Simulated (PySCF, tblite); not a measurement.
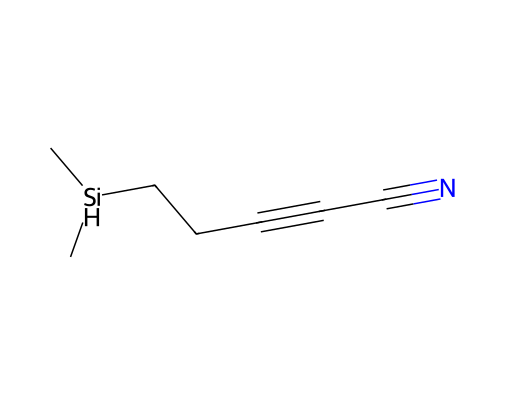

2D structure.

Write the SMILES.

Answer. C[SiH](C)CCC#CC#N

Give the formula, hydrogens included.

Answer. C7H11NSi.

An optimisation with GFN2-xTB gave a structure of which point group?

Answer. C1. Other conformers may differ.

More results for the same structure follow; atom numbers are the same in all pictures, views and colours differ. The computed structure is the end point of a GFN2-xTB optimisation. A GFN2-xTB frequency run at this geometry shows a minimum.

**Geometry**

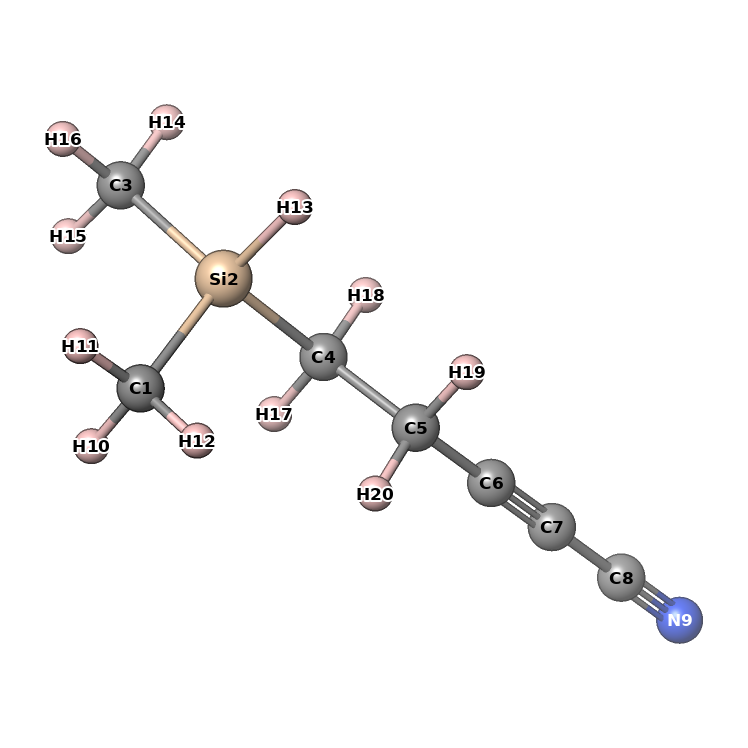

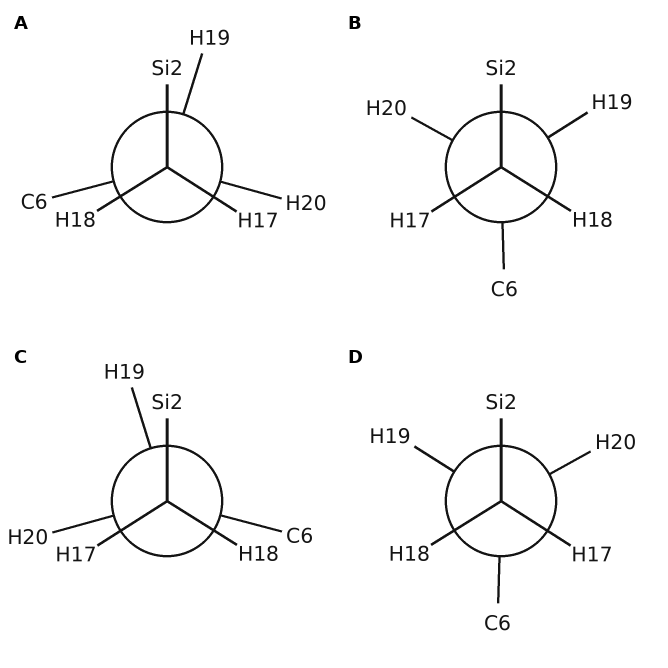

Depth is shown by fading: the farther an atom, the more it takes the colour of the background. Bonds that would overlap in a projection are set slightly apart. A GFN2-xTB frequency run at this geometry shows a minimum.

Which Newman projection shows the view along C4–C5, with C4 in front?

Answer. D. The torsion angle Si2–C4–C5–C6 is −178°, antiperiplanar (anti).

**Electronic properties**

A GFN2-xTB frequency run at this geometry shows a minimum. Method: PBE0/pcSseg-1, gas phase (PySCF 2.14.0).

What is the HOMO energy (Kohn–Sham orbital)?

Answer. −8.13 eV.

Give the LUMO energy (Kohn–Sham orbital) at this level.

Answer. −1.03 eV.

Estimate the dipole moment.

Answer. 5.84 D.

**Bond orders**

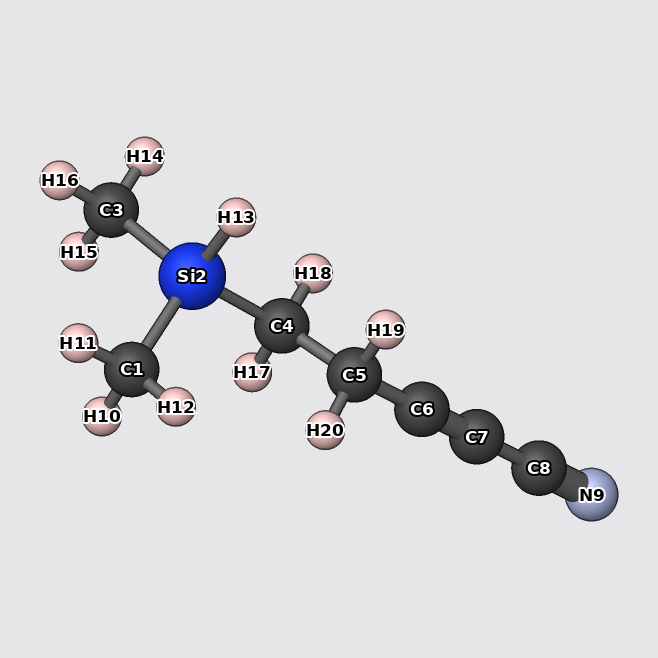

The thickness of each stick grows with its Mayer bond order. A GFN2-xTB frequency run at this geometry shows a minimum. Level of theory: PBE0/pcSseg-1 (PySCF 2.14.0).

List the Mayer bond orders of C1–Si2, Si2–C3, Si2–C4, C4–C5, C5–C6, C6–C7, C7–C8, C8–N9 (bonds between heavy atoms, one of each equivalent set).

| bond | Mayer order | length (Å) |
| --- | --- | --- |
| C1–Si2 | 0.96 | 1.903 |
| Si2–C3 | 0.97 | 1.899 |
| Si2–C4 | 0.87 | 1.914 |
| C4–C5 | 1.03 | 1.533 |
| C5–C6 | 1.20 | 1.439 |
| C6–C7 | 2.10 | 1.209 |
| C7–C8 | 1.15 | 1.360 |
| C8–N9 | 2.89 | 1.150 |

**NMR shielding**

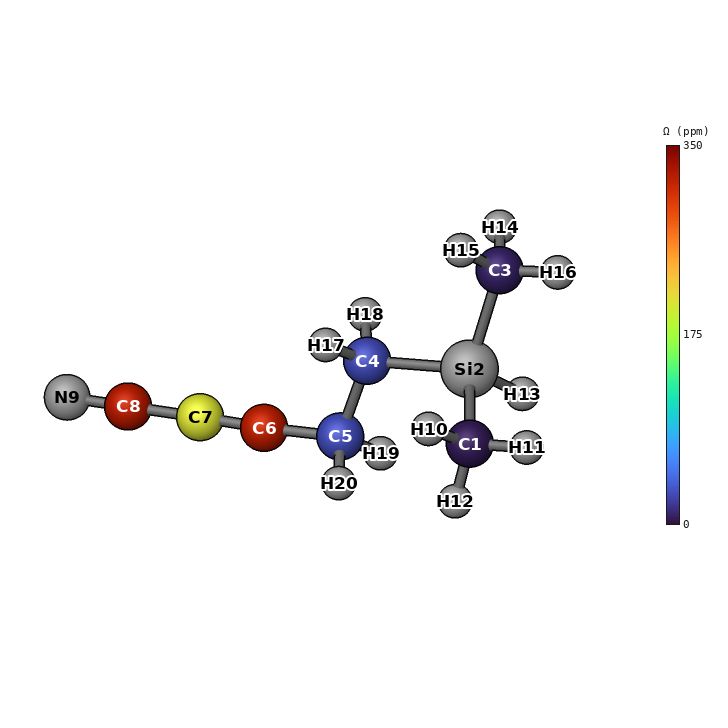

The C atoms are coloured by the span of their shielding tensor. A GFN2-xTB frequency run at this geometry shows a minimum. Properties computed with GIAO PBE0/pcSseg-1 NMR shielding, non-relativistic, gas phase (PySCF 2.14.0). Principal shieldings σ11 ≤ σ22 ≤ σ33, span Ω = σ33 − σ11, skew κ = 3(σiso − σ22)/Ω.

Give the shielding tensors of the C atoms.

```csv
atom,σ11,σ22,σ33,σiso,Ω,κ
C1,188.4,192.7,194.7,191.9,6.3,−0.36
C3,185.8,190.4,194.6,190.3,8.8,−0.05
C4,156.7,164.0,185.1,168.6,28.4,0.48
C5,156.2,168.3,185.9,170.1,29.7,0.19
C6,−16.1,−4.1,302.8,94.2,318.9,0.92
C7,53.2,58.6,259.2,123.7,206.0,0.95
C8,−32.3,−32.1,290.0,75.2,322.2,1.00
```

Shieldings and span in ppm.

**Quadrupole coupling**

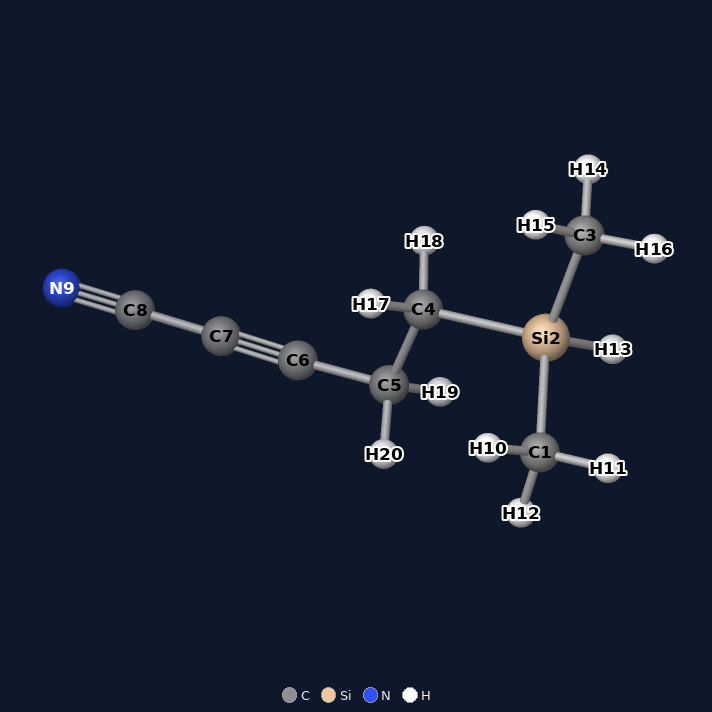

A GFN2-xTB frequency run at this geometry shows a minimum. Electric field gradients from the ground-state density, PBE0/pcSseg-1 (PySCF 2.14.0), non-relativistic apart from any core potentials.

Give the largest field-gradient component, the quadrupole coupling constant and the asymmetry for 14N at N9 (Q = 20.44 mb), 2H at H10 (Q = 2.86 mb), 2H at H11 (Q = 2.86 mb).

```json
{"atom": "N9", "V_zz (a.u.)": "−0.958", "e²qQ/h (MHz)": "−4.60", "η": "0.00"}
{"atom": "H10", "V_zz (a.u.)": "0.324", "e²qQ/h (MHz)": "0.218", "η": "0.02"}
{"atom": "H11", "V_zz (a.u.)": "0.326", "e²qQ/h (MHz)": "0.219", "η": "0.01"}
```

The geometry is semi-empirical. Around Si such bond lengths and angles can be off by a tenth of an ångström or more and by several degrees, and values that hang on the shape move with them.

Wall times with 20 atoms in the input: PBE0/pcSseg-1 NMR shielding in PySCF, 92 s, on one thread of Arm Neoverse N1. The hosts were shared with other jobs.
